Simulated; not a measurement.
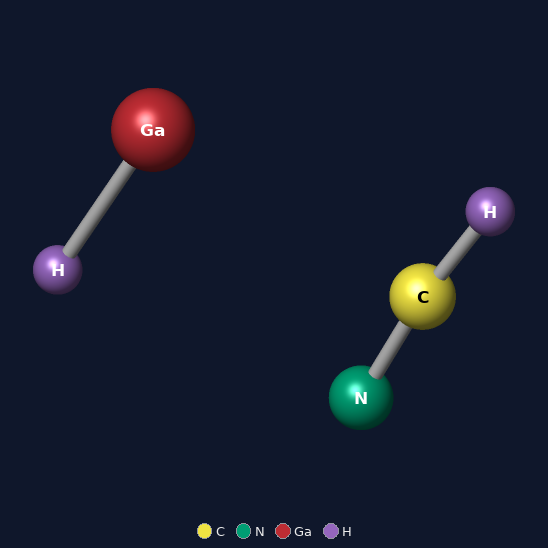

The picture shows the input geometry.

Input:

```yaml
crystal:
  periodic: [false, false, false]
  atoms:
    - {symbol: C, position_ang: [-0.271379, -1.078997, 0.443532]}
    - {symbol: N, position_ang: [0.557342, -0.530912, 1.028872]}
    - {symbol: Ga, position_ang: [-0.197278, 1.184506, -1.141366]}
    - {symbol: H, position_ang: [-1.028632, -1.676278, -0.020042]}
    - {symbol: H, position_ang: [0.989946, 2.027981, -0.352396]}
basis:
  gaussian: {orbitals: def2-SVP}
hamiltonian: {xc: {name: revPBE}}
md: {timestep: 2 fs, n_steps: 50, ensemble: nvt_nose_hoover, temperature: 1500, initial_velocities: maxwell_boltzmann, seed: 310}
```

It was started with:

```sh
dft run in.yaml --threads 2 --pin off --events-out ev --progress --plain --max-ram 4352MiB
```

Result (its end):

```
mean field -54922.25303954 eV, -2018.3555715629 hartree, gradient 6.3e-6 eV, S^2 0.000000; 1 other end points of the search recorded, 0 dependent functions left out
the calculation of the forces begins
reference -54922.25308176 eV, -2018.3555731144 hartree; 23, 23 occupied and 47, 47 virtual orbitals, 801 factors
md step    50: t =   100.00 fs  T =  1730.8 K  F+E_penalty+E_count = -54922.25303954 eV  E_kin = 0.671181 eV  conserved = -54921.78254456 eV  (27 SCF iters)
Total energy: -54922.25308176 eV, -2018.3555731144 hartree
Atom 0 at    -0.206489    -1.678853     1.172597 Å, force     0.091584     1.153552    -1.295599 eV/Å
Atom 1 at     0.364241    -0.706052     0.730087 Å, force    -1.855407    -3.144413     1.614186 eV/Å
Atom 2 at    -0.149372     1.326853    -1.230954 Å, force    -0.133069     0.498691     0.373645 eV/Å
Atom 3 at    -0.900809    -2.614926     1.397050 Å, force     1.715214     2.083179    -0.330361 eV/Å
Atom 4 at    -0.541408     2.701952    -0.108135 Å, force     0.181677    -0.591010    -0.361870 eV/Å
Dipole moment:    -0.237537    -0.769295     0.204425 e Å
```

The calculation finished and met its thresholds.

Run time: the run behind this (5 atoms in its input) took 37 s of wall time on 2 threads of Arm Neoverse V1. The host was shared, so the time is rough. The program was a development build.
